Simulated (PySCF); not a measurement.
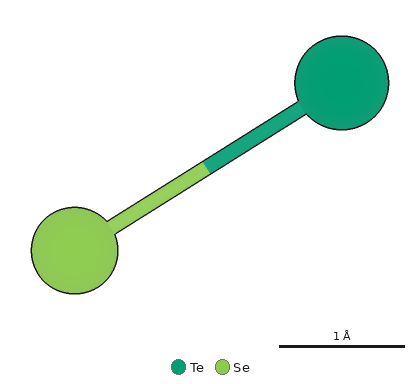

A diatomic species, drawn at its PBE/3-21G (UKS) bond length. The species is neutral and a spin triplet. Singly occupied orbitals: π↑↑. Program: PySCF 2.14.0; non-relativistic.

Give the equilibrium distance, the harmonic wavenumber and the dissociation energy to ground-configuration atoms with BLYP/3-21G (UKS); CAM-B3LYP/3-21G (UKS); CCSD/3-21G (UHF); PBE/3-21G (UKS).

The species is TeSe.

```tsv
level	r_e (Å)	ω_e (cm⁻¹)	D_e (eV)
BLYP/3-21G (UKS)	2.551	256	3.10
CAM-B3LYP/3-21G (UKS)	2.472	293	2.31
CCSD/3-21G (UHF)	2.546	255	1.80
PBE/3-21G (UKS)	2.524	267	3.20
```
